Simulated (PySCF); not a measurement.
# C6H7NSi: geometry relaxation

- system: C6H7NSi
- method: B3LYP-D3(BJ)/def2-SVP geometry optimisation from the GFN2-xTB point and Hessian, gas phase (PySCF 2.14.0)

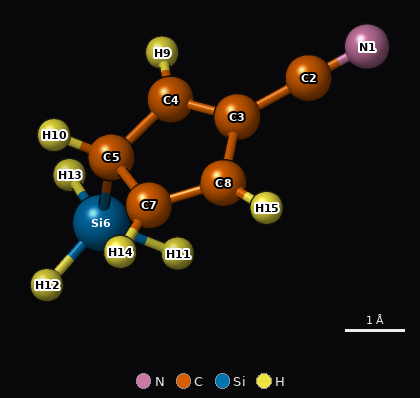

*The input geometry (ball-and-stick view, seen at a tilt; atoms are numbered from 1 in the order of the input).*

Bond lengths as drawn: C–C 1.35 to 1.47 Å, C–H 1.07 to 1.09 Å, C–N 1.15 Å, C–Si 1.94 Å and H–Si 1.46 Å.

### The input
```
{"job": {"xc": "B3LYP", "basis": "def2-SVP", "kind": "refine"}, "charge": 0, "multiplicity": 1}
N      0.987952    -2.686671    -1.701837
C      1.004383    -1.698185    -1.118420
C      1.024129    -0.495472    -0.395836
C      0.636290     0.729573    -0.848183
C      0.749645     1.694709     0.249134
Si    -1.069228     2.063927     0.811387
C      1.367281     0.920097     1.339770
C      1.480998    -0.369448     0.967733
H      0.274297     0.964439    -1.832188
H      1.212615     2.647240     0.007198
H     -1.711786     0.796374     1.139525
H     -0.985195     2.946091     1.975304
H     -1.738339     2.743400    -0.297738
H      1.643493     1.344266     2.287463
H      1.857474    -1.189742     1.551549
```

The first line tells a small driver script what to run in PySCF; the rest is the geometry in Å.

Hardware: 1 CPU thread, shared host.

Launched with:
```bash
OMP_NUM_THREADS=1 python <driver script> task.json out
```

### The program's output
```
step      E/eV     max force
  0    -15695.20193   1.7549
  1    -15695.30146   0.1672
  2    -15695.30365   0.0393
  3    -15695.30398   0.0088
```

### Trajectory as extended XYZ (Å, eV, eV/Å), 4 frames, from step=0 to step=3
```
15
Properties=species:S:1:pos:R:3:forces:R:3 step=0 energy=-15695.20193
N     0.9880   -2.6867   -1.7018   -0.0080  -1.5160  -0.8840
C     1.0044   -1.6982   -1.1184   -0.0580   0.6200   0.2740
C     1.0241   -0.4955   -0.3958    0.0250   0.2610   0.0670
C     0.6363    0.7296   -0.8482   -0.1040   0.1240  -0.2860
C     0.7496    1.6947    0.2491   -0.3030  -0.1260   0.1330
Si   -1.0692    2.0639    0.8114    0.6790  -0.0170  -0.2110
C     1.3673    0.9201    1.3398    0.0580   0.3340   0.3230
C     1.4810   -0.3694    0.9677    0.1520  -0.2380   0.1190
H     0.2743    0.9644   -1.8322   -0.2160   0.0560  -0.5300
H     1.2126    2.6472    0.0072    0.1300   0.5470  -0.1070
H    -1.7118    0.7964    1.1395   -0.2460  -0.4230   0.1140
H    -0.9852    2.9461    1.9753   -0.0830   0.3290   0.4180
H    -1.7383    2.7434   -0.2977   -0.3330   0.2610  -0.3330
H     1.6435    1.3443    2.2875    0.1390   0.1820   0.5540
H     1.8575   -1.1897    1.5515    0.1670  -0.3940   0.3480
15
Properties=species:S:1:pos:R:3:forces:R:3 step=1 energy=-15695.30146
N     1.0474   -2.7300   -1.7590   -0.0030  -0.0510  -0.0320
C     1.0480   -1.7367   -1.1583    0.0200   0.0380   0.0320
C     1.0561   -0.5214   -0.4090   -0.0440   0.0220  -0.0510
C     0.6232    0.6985   -0.8585   -0.0390  -0.0030  -0.0350
C     0.7271    1.6729    0.2563    0.0220   0.1650  -0.0160
Si   -1.0653    2.1243    0.8143   -0.0970  -0.0840   0.0230
C     1.3714    0.9030    1.3595   -0.0010   0.0050   0.0380
C     1.5229   -0.3897    0.9708    0.0110  -0.0270   0.0630
H     0.2247    0.9161   -1.8500    0.0210  -0.0120   0.0330
H     1.2013    2.6383   -0.0011   -0.0130  -0.0510   0.0110
H    -1.7735    0.8628    1.1589    0.0050   0.0210   0.0010
H    -1.0132    3.0296    1.9978    0.0640  -0.0140  -0.0030
H    -1.7810    2.8329   -0.2857    0.0570  -0.0160  -0.0270
H     1.6292    1.3240    2.3321   -0.0020  -0.0130  -0.0220
H     1.9157   -1.2139    1.5667   -0.0010   0.0200  -0.0150
15
Properties=species:S:1:pos:R:3:forces:R:3 step=2 energy=-15695.30365
N     1.0316   -2.7272   -1.7514    0.0000   0.0280   0.0160
C     1.0350   -1.7311   -1.1537   -0.0010  -0.0140  -0.0080
C     1.0461   -0.5132   -0.4076    0.0090  -0.0190   0.0030
C     0.6247    0.7098   -0.8600    0.0140  -0.0040   0.0000
C     0.7337    1.6847    0.2544    0.0020  -0.0150  -0.0040
Si   -1.0658    2.1018    0.8137    0.0130   0.0370   0.0020
C     1.3725    0.9123    1.3594    0.0090  -0.0090  -0.0050
C     1.5126   -0.3831    0.9737    0.0040  -0.0090   0.0000
H     0.2346    0.9281   -1.8536   -0.0020   0.0030   0.0100
H     1.1989    2.6532    0.0011   -0.0190  -0.0050   0.0070
H    -1.7696    0.8399    1.1602    0.0130   0.0040  -0.0070
H    -0.9923    3.0059    1.9975   -0.0190  -0.0030  -0.0130
H    -1.7626    2.8061   -0.3006   -0.0090   0.0000   0.0190
H     1.6350    1.3321    2.3309   -0.0080  -0.0020  -0.0120
H     1.8995   -1.2087    1.5709   -0.0060   0.0070  -0.0080
15
Properties=species:S:1:pos:R:3:forces:R:3 step=3 energy=-15695.30398
N     1.0381   -2.7286   -1.7529    0.0000   0.0020   0.0000
C     1.0398   -1.7331   -1.1549   -0.0010   0.0000  -0.0020
C     1.0486   -0.5158   -0.4084    0.0020  -0.0010   0.0020
C     0.6239    0.7064   -0.8596   -0.0010   0.0010   0.0000
C     0.7309    1.6813    0.2548   -0.0010  -0.0030   0.0020
Si   -1.0663    2.1087    0.8146    0.0080  -0.0020  -0.0030
C     1.3715    0.9092    1.3590   -0.0010   0.0010   0.0010
C     1.5150   -0.3855    0.9728   -0.0010   0.0030  -0.0030
H     0.2313    0.9249   -1.8521    0.0000   0.0000  -0.0010
H     1.1965    2.6493    0.0012    0.0010   0.0020   0.0000
H    -1.7692    0.8465    1.1599   -0.0040   0.0010   0.0010
H    -0.9956    3.0134    1.9971   -0.0010  -0.0010   0.0010
H    -1.7660    2.8148   -0.2960   -0.0010  -0.0010   0.0010
H     1.6317    1.3294    2.3305    0.0000  -0.0010   0.0000
H     1.9038   -1.2104    1.5689    0.0000  -0.0010   0.0010
```

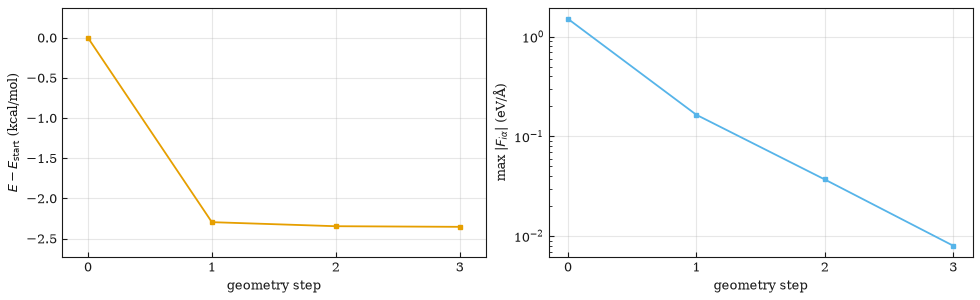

*Progress of the relaxation, step by step (steps are counted from 0).*

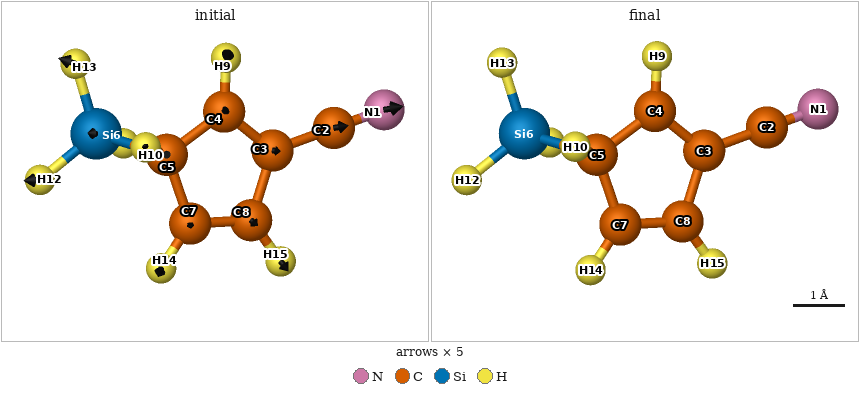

*Before (left) and after (right) the relaxation, at one scale (ball-and-stick view, seen at a tilt). The black arrows give the displacements, magnified 5 times.*

After 3 geometry steps the energy has fallen by 2.35 kcal/mol. Largest force component: 1.5 eV/Å at the start, 0.008 eV/Å at the end. The largest move after the best rigid fit is that of N1, 0.083 Å. By element the largest moves are N 0.083 Å, H 0.079 Å, C 0.062 Å, Si 0.045 Å. Among the contacts that change: Si6–H11 1.458 → 1.485 Å, C2–C3 1.403 → 1.428 Å, C3–C8 1.444 → 1.464 Å, C4–C5 1.466 → 1.485 Å. (Atoms are counted from 1 in the order of the input.)

### Results in brief

```csv
quantity,value
outcome,converged
total energy,−576.791787 hartree
wall time,65 s
peak memory,0.62 GiB
```

Hardware: one thread of Arm Neoverse V1. The machine was shared with other jobs.
